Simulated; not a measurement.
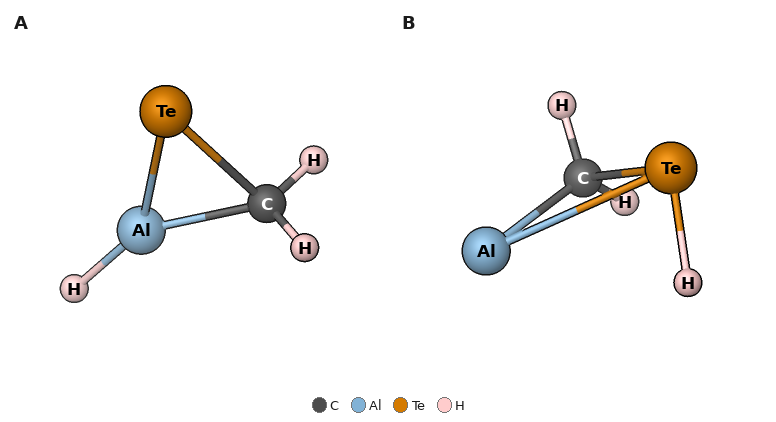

2 stationary structures of one formula. Geometries: PBE0-D4/def2-TZVP. Electronic energies: RHF-CCSD(T) (frozen core)/def2-TZVPP, without zero-point energy. No frequency run is at hand to confirm each as a minimum.

Question: Which structure is the most stable?

Answer: A is lowest (Cs); B lies 16.8 kcal/mol above it (C1).

Give E(B) − E(A) in kcal/mol at these levels too: PBE-D4/def2-TZVPP; ωB97M-V/def2-TZVPP; PBE0-D4/def2-TZVPP; RHF-CCSD(T) (frozen core)/def2-TZVPP; r2SCAN-D4/def2-TZVPP; B3LYP-D4/def2-TZVPP; PBE0-D4/def2-TZVP.

```
                               level  E(B) − E(A) (kcal/mol)
                   PBE-D4/def2-TZVPP                   +16.8
                  ωB97M-V/def2-TZVPP                   +15.9
                  PBE0-D4/def2-TZVPP                   +17.8
RHF-CCSD(T) (frozen core)/def2-TZVPP                   +16.8
                r2SCAN-D4/def2-TZVPP                   +21.4
                 B3LYP-D4/def2-TZVPP                   +16.3
                   PBE0-D4/def2-TZVP                   +18.0
```

Run times: 14 timed runs behind this (inputs of 6 atoms) took 1.8 to 42 s of wall time each (median 3.5 s), on 2 threads of Arm Neoverse V2. The hosts were shared with other jobs. The program was a development build.
